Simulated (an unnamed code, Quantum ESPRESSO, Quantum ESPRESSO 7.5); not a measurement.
## Band edges of 1T-NiO2, 1 layer under strain

Aim: band edges, gap and stiffness of 1T-NiO2, 1 layer under biaxial strain.

Method: plane-wave DFT, PBE, GBRV ultrasoft pseudopotentials (geometry by the unnamed code with PAW datasets; geometry under PBE), in Quantum ESPRESSO 7.5.

## 1. Set-up

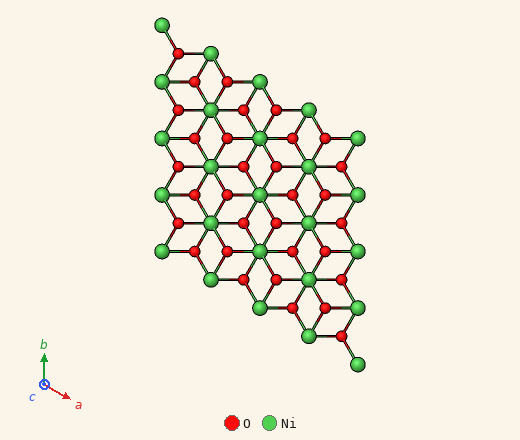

Start, viewed from above; oxygen red, nickel green. 4×4×1 cells are drawn. Some periodic images of atoms are drawn too.

The cell holds 3 atoms: 2 O and 1 Ni. Cell: a = 2.590 Å, b = 2.590 Å, c = 16.990 Å, α = 90.0°, β = 90.0°, γ = 120.0°. It derives from NiO2. Vacuum lies along c.

This sheet is a model structure: its symmetry is held, and its stability is not tested here.

## 2. Relaxation with the unnamed code

The geometry comes first, from a plane-wave PAW code, so that the later runs on this slab share one structure.

File input.yaml:

```yaml
crystal:
  lattice:
    - [2.589848, 0.0, 0.0]
    - [-1.294924, 2.2428741599, 0.0]
    - [0.0, 0.0, 16.9898192001]
  atoms:
    - { symbol: O, position: [0.6666666667, 0.3333333333, 0.4414408365] }
    - { symbol: Ni, position: [0.0, 0.0, 0.5] }
    - { symbol: O, position: [0.3333333333, 0.6666666667, 0.5585591635] }
kpoints:
  mp_grid: { grid: [12, 12, 1] }
hamiltonian:
  xc: pbe
scf:
  occupations: { method: fermi_dirac, width: 0.05 }
  convergence: { dr2_threshold: 1.0e-08 }
efield:
  axis: 3
  dipole_correction: true
  ramp_position: 0.97
  ramp_width: 0.04
relax:
  f_tol: 0.01
  cell: { fix: [c, alpha, beta] }
output:
  write_potential: true
  write_density: true
  volumetric_format: npy
```

Started as:

```console
> dft run input.yaml --threads 2 --pin off --max-ram 4096MiB --backend cpu --events-out ev --progress --plain --runs-dir out
```

Numbers of over 12 decimals in the logs are rounded to 6 here.

The program printed:

```text
Warning: relax.cell: scf.convergence.dr2_threshold = 1e-8 eV is looser than the 3e-10 eV advised for a relaxation that steers and ends on the stress (1e-10 eV for each atom of the cell: 3). What an SCF threshold leaves in a stress goes as its square root, and in the free energy as the threshold itself, and one threshold admits the most on a small cell: [figures from the program's tests cut] Set scf.convergence.dr2_threshold to 3e-10 eV or tighter. The threshold is an SCF's pass mark: one that does not reach it within its budget of iterations ends unconverged, or closes short of it on a stop that the run arms, and scf.convergence.dr2_threshold's page says what that costs each kind of run
Engine: dft, aarch64-unknown-linux-gnu
Pseudopotentials: kind: paw
Pseudopotential: O, paw, valence charge 6, recommended cutoff 420 eV (normal), O.paw
Pseudopotential: Ni, paw, valence charge 18, recommended cutoff 420 eV (normal), Ni.paw
Functional definition: PBE
  parameter kappa = 0.804
  parameter beta = 0.066725
  exchange = pbe_x(kappa = kappa, mu = beta*pi^2/3)
  correlation = pbe_c(beta = beta)
Crystal: 3 atoms, lattice volume = 98.689 Å³
Basis set: ecut = 420 eV, 1995 PW (Γ), exchange–correlation on 36×36×240 points (8 copies of the dense FFT grid, shifted against one another)
Bands: 19, of which v1, the nominal top of the filled ones, is band 15 counted from 1 (14 counted from 0)
Symmetry: 6 space group operations
k-points: 19 of 144 (time reversal used)
Non-local potential: O, projectors of the file, l = 0: 2, l = 1: 2, l = 2: 1
Non-local potential: Ni, projectors of the file, l = 0: 3, l = 1: 2, l = 2: 3, l = 3: 1
PAW form: soft (Blöchl's): semilocal exchange-correlation on the pseudo side does not see the compensation charge
PAW one-centre angular grid: O, 110 points (default); XC on 64 Gauss nodes
PAW one-centre angular grid: Ni, 590 points (default); XC on 64 Gauss nodes
Initial density: superposition of atomic densities (neutral atoms: chi_scale 0, normalization atom), corrected by the library's trained network
Initial wavefunctions: pseudopotential atomic-orbital guess
Functional: x = pbe(κ = 0.804, μ = 0.219515), c = pbe(β = 0.066725)
SCF iter   1: F=—  HF=-6971.094898 eV  |F-HF|=—  |Δ(HF+E_count)|=         —  Δρ=7.59e-3  dr2=3.12e-2  ethr=1.77e-3  p=0.000 e·Å  D=1.00e-4 V/Å  ΔV_dip=-0.00 eV  dr2_dipole=8.54e-9  V_vac-E_F(+/−)=7.60/7.61 eV  ⟨swp⟩=8.1  Hψ=2129  notcnv=0
efield: sawtooth ramp at fractional position 0.9700 (set: `efield.ramp_position`, or a place that a band, a saddle search or an elastic batch's reference lends), width 0.0400; the density the first Hamiltonian is built on has a dipole p = 0.000 e·Å; the dipole correction subtracts the counter field D = 1.00e-4 V/Å, which shifts the + side's vacuum level by -0.00 eV against the − side's; the planar-averaged density in the ramp window peaks in size at 4.4e-5 e/Å³
preconditioner: auto → none  [insulator: Δε(μ)=1.811 eV  Ē_g=12.916 eV  σ=0.050 eV  W_gap=1.00  n_scr=12 (ndim 8)  ℏωp=17.5 eV  f_vac=0.730  D(μ)=0.00/eV (n_scr^D=0)  ε∞_Penn≈2.8]
SCF iter   2: F=—  HF=-6971.120629 eV  |F-HF|=—  |Δ(HF+E_count)|=   2.57e-2  Δρ=1.77e-2  dr2=2.37e-1  ethr=1.04e-4  p=0.000 e·Å  D=1.19e-5 V/Å  ΔV_dip=-0.00 eV  dr2_dipole=4.00e-8  V_vac-E_F(+/−)=7.72/7.72 eV  ⟨swp⟩=4.2  Hψ=1104  notcnv=0
SCF iter   3: F=—  HF=-6971.092125 eV  |F-HF|=—  |Δ(HF+E_count)|=   2.85e-2  Δρ=3.42e-3  dr2=6.41e-3  ethr=1.04e-4  p=0.000 e·Å  D=6.66e-5 V/Å  ΔV_dip=-0.00 eV  dr2_dipole=9.55e-8  V_vac-E_F(+/−)=7.44/7.44 eV  ⟨swp⟩=2.3  Hψ=679  notcnv=0
SCF iter   4: F=—  HF=-6971.091677 eV  |F-HF|=—  |Δ(HF+E_count)|=   4.47e-4  Δρ=5.09e-4  dr2=1.60e-4  ethr=2.14e-5  p=-0.000 e·Å  D=-3.17e-4 V/Å  ΔV_dip=0.01 eV  dr2_dipole=4.71e-6  V_vac-E_F(+/−)=7.37/7.37 eV  ⟨swp⟩=2.4  Hψ=643  notcnv=0
SCF iter   5: F=—  HF=-6971.091804 eV  |F-HF|=—  |Δ(HF+E_count)|=   1.27e-4  Δρ=7.58e-4  dr2=1.40e-3  ethr=5.34e-7  p=0.001 e·Å  D=1.87e-3 V/Å  ΔV_dip=-0.03 eV  dr2_dipole=2.03e-4  V_vac-E_F(+/−)=7.34/7.37 eV  ⟨swp⟩=3.3  Hψ=760  notcnv=0
SCF iter   6: F=—  HF=-6971.091712 eV  |F-HF|=—  |Δ(HF+E_count)|=   9.17e-5  Δρ=2.92e-4  dr2=1.95e-4  ethr=5.34e-7  p=-0.000 e·Å  D=-7.32e-4 V/Å  ΔV_dip=0.01 eV  dr2_dipole=2.77e-5  V_vac-E_F(+/−)=7.36/7.35 eV  ⟨swp⟩=2.1  Hψ=526  notcnv=0
SCF iter   7: F=—  HF=-6971.091700 eV  |F-HF|=—  |Δ(HF+E_count)|=   1.26e-5  Δρ=7.35e-5  dr2=1.20e-5  ethr=5.34e-7  p=-0.000 e·Å  D=-2.08e-4 V/Å  ΔV_dip=0.00 eV  dr2_dipole=1.78e-6  V_vac-E_F(+/−)=7.36/7.35 eV  ⟨swp⟩=1.1  Hψ=362  notcnv=0
SCF iter   8: F=—  HF=-6971.091671 eV  |F-HF|=—  |Δ(HF+E_count)|=   2.82e-5  Δρ=6.70e-6  dr2=3.94e-8  ethr=4.00e-8  p=-0.000 e·Å  D=-1.40e-6 V/Å  ΔV_dip=0.00 eV  dr2_dipole=2.86e-10  V_vac-E_F(+/−)=7.35/7.35 eV  ⟨swp⟩=2.0  Hψ=491  notcnv=0
SCF iter   9: F=—  HF=-6971.091669 eV  |F-HF|=—  |Δ(HF+E_count)|=   2.14e-6  Δρ=3.89e-6  dr2=1.24e-8  ethr=3.33e-11  p=-0.000 e·Å  D=-2.00e-5 V/Å  ΔV_dip=0.00 eV  dr2_dipole=1.54e-9  V_vac-E_F(+/−)=7.35/7.35 eV  ⟨swp⟩=12.1  Hψ=3002  notcnv=0
SCF iter  10: F=-6971.091669 eV  HF=-6971.091669 eV  |F-HF|=9.90e-10  |Δ(HF+E_count)|=  8.28e-11  Δρ=9.78e-7  dr2=1.13e-9  ethr=3.33e-11  p=-0.000 e·Å  D=-2.41e-5 V/Å  ΔV_dip=0.00 eV  dr2_dipole=2.45e-10  V_vac-E_F(+/−)=7.35/7.35 eV  ⟨swp⟩=9.6  Hψ=2463  notcnv=0
SCF 1 converged in 10 iterations: F = -6971.091669 eV  dr2 = 1.13e-9
  greatest PAW one-centre occupation: 1.000 electrons in one spin orbital (limit 2), on the Ni atom at site 1 (counted from 0), in its partial waves of l = 0
relax step   1: F+E_penalty+E_count = -6971.09166932 eV  Δ(F+E_penalty+E_count) = +0.000e0 eV  max|allowed force component| = 1.347e0 eV/Å  Δτ_max = 0.0000 Å  P = +11.215 GPa  Ω = 98.689 Å³  fix = [c, alpha, beta]  reactions: c +4.346 GPa  (10 SCF iters, accepted)
Crystal: 3 atoms, lattice volume = 106.063 Å³
Basis set: ecut = 420 eV, 2103 PW (Γ), exchange–correlation on 36×36×240 points (8 copies of the dense FFT grid, shifted against one another)
Initial density: handed on by an earlier stage of this run
Initial wavefunctions: those handed on with the density
iter 1 solved again at ethr=4.37e-4 eV; its pass at ethr=3.10e-3 eV (dr2=1.31e-1 eV) is discarded
SCF iter   1: F=—  HF=-6971.537891 eV  |F-HF|=—  |Δ(HF+E_count)|=         —  Δρ=1.32e-2  dr2=1.32e-1  ethr=4.37e-4  p=-0.000 e·Å  D=-2.11e-5 V/Å  ΔV_dip=0.00 eV  dr2_dipole=1.54e-10  V_vac-E_F(+/−)=7.31/7.31 eV  ⟨swp⟩=1.5  Hψ=2530  notcnv=0  defer=1
[...]
relax step   6: F+E_penalty+E_count = -6971.75346956 eV  Δ(F+E_penalty+E_count) = -7.118e-2 eV  max|allowed force component| = 1.919e-2 eV/Å  Δτ_max = 0.0000 Å  P = +0.776 GPa  Ω = 114.698 Å³  fix = [c, alpha, beta]  reactions: c +0.049 GPa  stress off target by 1.14e0 GPa on what of the cell is left free  SCF on the basis re-selected at this cell (its energy is not comparable with the rows above)  (8 SCF iters)
[...]
relax step   7: F+E_penalty+E_count = -6971.75811263 eV  Δ(F+E_penalty+E_count) = -4.643e-3 eV  max|allowed force component| = 1.172e-3 eV/Å  Δτ_max = 0.0088 Å  P = +0.149 GPa  Ω = 116.539 Å³  energy of the carried Pulay correction = -2.963e-3 eV  fix = [c, alpha, beta]  reactions: c +0.005 GPa  (8 SCF iters, accepted)
[...]
relax step   8: F+E_penalty+E_count = -6971.75756666 eV  Δ(F+E_penalty+E_count) = +5.460e-4 eV  max|allowed force component| = 1.631e-3 eV/Å  Δτ_max = 0.0028 Å  P = +0.001 GPa  Ω = 117.044 Å³  energy of the carried Pulay correction = -3.844e-3 eV  fix = [c, alpha, beta]  reactions: c +0.016 GPa  (8 SCF iters, accepted)
iter 1 solved again at ethr=2.02e-6 eV; its pass at ethr=3.10e-3 eV (dr2=6.07e-4 eV) is discarded
SCF iter   1: F=—  HF=-6971.756914 eV  |F-HF|=—  |Δ(HF+E_count)|=         —  Δρ=3.25e-4  dr2=4.65e-6  ethr=2.02e-6  p=-0.000 e·Å  D=-1.41e-5 V/Å  ΔV_dip=0.00 eV  dr2_dipole=9.26e-12  V_vac-E_F(+/−)=7.44/7.44 eV  ⟨swp⟩=3.6  Hψ=3062  notcnv=0
efield: sawtooth ramp at fractional position 0.9700 (set: `efield.ramp_position`, or a place that a band, a saddle search or an elastic batch's reference lends), width 0.0400; the density the first Hamiltonian is built on has a dipole p = -0.000 e·Å; the dipole correction subtracts the counter field D = -1.41e-5 V/Å, which shifts the + side's vacuum level by +0.00 eV against the − side's; the planar-averaged density in the ramp window peaks in size at 2.3e-5 e/Å³
preconditioner: auto → none  [insulator: Δε(μ)=1.302 eV  Ē_g=11.765 eV  σ=0.050 eV  W_gap=1.00  n_scr=10 (ndim 8)  ℏωp=16.1 eV  f_vac=0.737  D(μ)=0.00/eV (n_scr^D=0)  ε∞_Penn≈2.9]
SCF iter   2: F=—  HF=-6971.759822 eV  |F-HF|=—  |Δ(HF+E_count)|=   2.91e-3  Δρ=1.71e-4  dr2=4.91e-6  ethr=1.55e-8  p=-0.000 e·Å  D=-1.68e-5 V/Å  ΔV_dip=0.00 eV  dr2_dipole=7.61e-11  V_vac-E_F(+/−)=7.44/7.44 eV  ⟨swp⟩=3.2  Hψ=851  notcnv=0
SCF iter   3: F=—  HF=-6971.760835 eV  |F-HF|=—  |Δ(HF+E_count)|=   1.01e-3  Δρ=2.38e-4  dr2=4.33e-5  ethr=1.55e-8  p=-0.000 e·Å  D=-9.74e-6 V/Å  ΔV_dip=0.00 eV  dr2_dipole=2.34e-9  V_vac-E_F(+/−)=7.44/7.44 eV  ⟨swp⟩=2.8  Hψ=797  notcnv=0  recentre
SCF iter   4: F=—  HF=-6971.761397 eV  |F-HF|=—  |Δ(HF+E_count)|=   5.62e-4  Δρ=2.40e-5  dr2=9.22e-8  ethr=1.55e-8  p=-0.000 e·Å  D=-2.03e-5 V/Å  ΔV_dip=0.00 eV  dr2_dipole=9.63e-10  V_vac-E_F(+/−)=7.44/7.44 eV  ⟨swp⟩=3.0  Hψ=829  notcnv=0
SCF iter   5: F=—  HF=-6971.761487 eV  |F-HF|=—  |Δ(HF+E_count)|=   8.98e-5  Δρ=1.68e-5  dr2=7.22e-7  ethr=3.07e-10  p=0.000 e·Å  D=2.28e-5 V/Å  ΔV_dip=-0.00 eV  dr2_dipole=9.12e-8  V_vac-E_F(+/−)=7.44/7.44 eV  ⟨swp⟩=3.2  Hψ=771  notcnv=0
SCF iter   6: F=—  HF=-6971.761488 eV  |F-HF|=—  |Δ(HF+E_count)|=   9.30e-7  Δρ=3.72e-6  dr2=2.83e-8  ethr=3.07e-10  p=-0.000 e·Å  D=-2.29e-5 V/Å  ΔV_dip=0.00 eV  dr2_dipole=2.69e-9  V_vac-E_F(+/−)=7.44/7.44 eV  ⟨swp⟩=2.1  Hψ=494  notcnv=0
SCF iter   7: F=-6971.761488 eV  HF=-6971.761488 eV  |F-HF|=7.94e-8  |Δ(HF+E_count)|=   3.48e-7  Δρ=9.01e-7  dr2=8.62e-10  ethr=3.33e-11  p=-0.000 e·Å  D=-1.65e-5 V/Å  ΔV_dip=0.00 eV  dr2_dipole=9.22e-12  V_vac-E_F(+/−)=7.44/7.44 eV  ⟨swp⟩=10.9  Hψ=2804  notcnv=0
SCF 9 converged in 7 iterations: F = -6971.761488 eV  dr2 = 8.62e-10
relax step   9: F+E_penalty+E_count = -6971.76148847 eV  Δ(F+E_penalty+E_count) = -3.922e-3 eV  max|allowed force component| = 1.750e-3 eV/Å  Δτ_max = 0.0000 Å  P = +0.009 GPa  Ω = 117.044 Å³  fix = [c, alpha, beta]  reactions: c +0.002 GPa  stress off target by 1.22e-2 GPa on what of the cell is left free  SCF on the basis re-selected at this cell (its energy is not comparable with the rows above)  (7 SCF iters)
basis re-selected at this cell: Δ(F+E_penalty+E_count) = -3.922e-3 eV, ΔP = +0.008 GPa vs the last step (what re-selecting the basis moved, of the pressure what is left beyond the Pulay correction that the steps carried, after the strain that the cell walked since its last selection, with what the two solves' SCF thresholds leave and, on support functions, any second-order correction that the steps lacked; it is no m [...]
WARN: The output density's exchange-correlation potential varies sharply where the density is thin. Do not read a vacuum level from v_tot or v_xc, or from such a field of the output density. On a cell that repeats whose density bears no net charge and no dipole along the vacuum's axis use v_es (v_loc + v_h of the components); under efield.dipole_correction with no amplitude use v_es + v_field, which holds any externa [...]
SCF converged after 7 iterations
Free energy (F): -6971.761488 eV
Harris-Foulkes:  -6971.761488 eV  (|F-HF|=7.94e-8)
Internal energy: -6971.761488 eV  (E = F + TS)
E sigma→0 (E₀):  -6971.761488 eV
Entropy (-TS):   -0.000001 eV (-0.000 meV/atom)
Fermi energy:    -3.368325 eV
Dipole field:    D = -0.000011 V/Å  (p = -0.000007 e·Å, saw-weighted, corrected)
Work function:   Φ+ = 7.4415 eV   Φ− = 7.4414 eV
Levels:          The Fermi level and band energies are counted from a zero that moves with the ramp; work functions are not
--- Per-component energies (eV) ---
  E_band       = -836.251156
  E_kinetic    = 622.826488
  E_local      = -28800.342486  (includes V_loc(G=0)·N_el)
  E_nonlocal   = 722.059493
  E_hartree    = 13745.129742
  E_xc         = -230.757369
  E_vxc        = -295.510546  (∫ρ·V_xc dr)
  E_paw        = -1934.152185  (= ΣΔE_a)
  E_vpaw       = -575.548590  (= ΣTr[D̂ρ^β])
  E_aug_tail   = 0.004850  (compensation charges beyond the density's cutoff)
  E_efield     = 0.000000  (sawtooth field / dipole correction)
  E_vefield    = 0.000057  (∫n·V_field dr)
  E_ewald      = 8903.469979
  E_smearing   = -0.000001  (= −TS)
  E_closure    = -0.000000  (closes the sum)
  Σ components = -6971.761488   (vs F -6971.761488, Δ=0.00e0)
--- Forces (eV/Å), atoms counted from 1 ---
  atom   1  O      0.00000000     0.00000000    -0.00168089
  atom   2  Ni     0.00000000    -0.00000000    -0.00006591
  atom   3  O      0.00000000    -0.00000000     0.00175130
  max |Σ_I F_I| component: 4.50e-6 eV/Å
--- Stress (GPa, compression-positive) ---
        0.012232       0.000000      -0.000000
       -0.000000       0.012232      -0.000000
       -0.000000      -0.000000       0.002244
  P = ⅓ Tr σ = 0.0089 GPa (0.089 kbar)
--- Band table (eV; the first three rows and the last of 19) ---
  k-point 0: bands = [... 11 lower, -5.2110, -4.9311, -4.9311, -4.1069, -1.6314, -1.6314, 3.2213, 3.7847]
  k-point 1: bands = [... 11 lower, -5.1062, -5.0197, -4.7984, -4.0427, -1.8588, -1.6828, 3.4489, 3.9501]
  k-point 2: bands = [... 11 lower, -5.2404, -4.7153, -4.6415, -4.0489, -2.3774, -1.7874, 4.0643, 4.4351]
  k-point 18: bands = [... 11 lower, -6.6030, -5.6377, -4.6397, -4.6397, -2.3757, -2.3757, 10.3659, 10.3721]
--- Relaxed structure (7 steps of the walk, 7 accepted, 2 SCFs on fresh bases) ---
  F+E_penalty+E_count = -6971.76148847 eV   max|allowed force component| = 1.750e-3 eV/Å   (the final SCF, on the basis selected at the relaxed cell)
  cell:  # Å, volume = 117.0442 Å³
    - [2.820429, 0.0, 0]
    - [-1.410215, 2.442563, 0]
    - [0, 0, 16.9898192001]
  atoms:
    - { symbol: O, position: [0.666667, 0.333333, 0.444544] }
    - { symbol: Ni, position: [0, 0, 0.500000] }
    - { symbol: O, position: [0.333333, 0.666667, 0.555456] }
```

Run time: 38 s. Hardware: 2 threads of Arm Neoverse N1, shared host; peak memory 0.4 GiB; 75 s of CPU time.

The steps of the relaxation:

```
step  energy less that of the first step (eV)  largest force component (eV/Å)  pressure (GPa)  volume (Å³)
   1                                   0.0000                          1.3474           11.22        98.69
   2                                  -0.4328                          0.7038            5.37       106.06
   3                                  -0.5881                          0.1978            0.69       113.65
   4                                  -0.5906                          0.0507           -0.03       114.65
   5                                  -0.5906                          0.0069           -0.15       114.70
  6*                                  -0.6618                          0.0192            0.78       114.70
   7                                  -0.6664                          0.0012            0.15       116.54
   8                                  -0.6659                          0.0016            0.00       117.04
  9*                                  -0.6698                          0.0018            0.01       117.04
```

Relaxation steps marked * repeat the geometry before them on a plane-wave basis chosen anew for their cell, so energy and pressure can jump there.

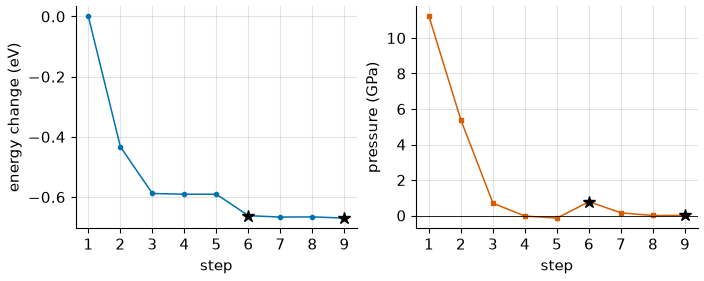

Energy and pressure along the relaxation. Stars mark steps on a basis chosen anew.

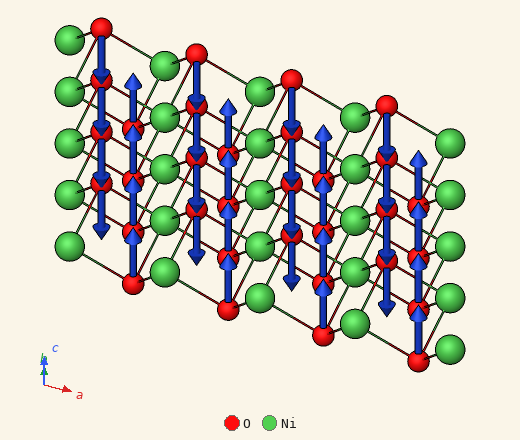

Displacements in the relaxation, exaggerated, measured against the changing cell; the longest in the cell stands for 0.05 Å. 4×4×1 cells are drawn. Some periodic images of atoms are drawn too.

```
cell as run  before  after  change
      a (Å)   2.590  2.820  +8.9 %
      b (Å)   2.590  2.820  +8.9 %
```

The atoms that moved most (Å, along periodic axes as changes of fractional coordinates times the final cell, across vacuum about the mean position):

```
atom     dx     dy      dz  length
  O3  0.000  0.000  -0.053   0.053
  O1  0.000  0.000   0.053   0.053
```

Final coordinates:

```xyz
3
Lattice="2.8204 0.0000 0.0000 -1.4102 2.4426 0.0000 0.0000 0.0000 16.9898" Properties=species:S:1:pos:R:3
O     1.4102    0.8142    7.5527
Ni    0.0000    0.0000    8.4949
O     0.0000    1.6284    9.4371
```

This step gave:

```
free energy                                                      : -6971.7615 eV
Fermi energy                                                     : -3.368 eV
gap by band count                                                : 1.302 eV
symmetry operations                                              : 6
dipole along the normal                                          : -7.19e-6 e·Å
vacuum level at the upper face over a Fermi level inside the gap : 7.442 eV
vacuum level at the lower face over a Fermi level inside the gap : 7.441 eV
```

[end of part 1 of 2]

[Logs are printed without paths, hosts, clocks, repeated set-up lines and the standing remarks that a program may print on its own settings, such as how far it seeks lower states.]

[Hosts, paths, dates, database ids (printed as entryN), source tags and the programs' standing remarks are cut or masked in the printed files.]

[Maps of the electrostatic potential energy from the unnamed code leave out the sawtooth potential of an applied field or a dipole correction, so their vacuum need not be flat; planar profiles and work functions include it.]
